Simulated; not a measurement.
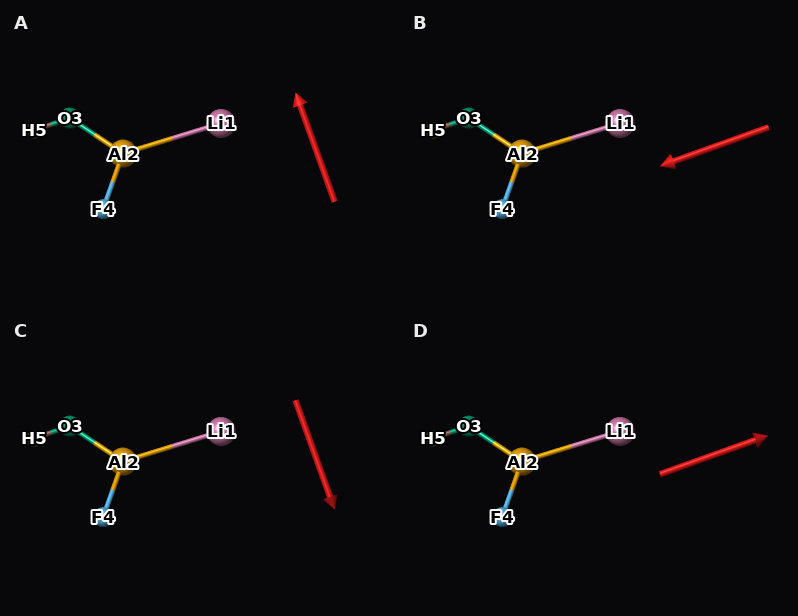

The same molecule four times, each with an arrow. The geometry was computed by an optimisation with PBE0-D4/def2-TZVP. No frequency run is at hand to confirm it as a minimum. Method: RKS PBE0-D4/def2-TZVP.

### Which arrow points along the dipole moment, from the negative to the positive end?

D. The dipole moment is 6.76 D; it points from the side of H5 to the side of Li1 (the outermost atoms at the two ends).

The PBE0-D4/def2-TZVP relaxation behind this (5 atoms in its input) took 28 s of wall time on 2 threads of Arm Neoverse V1. The host was shared with other jobs. The program was a development build.
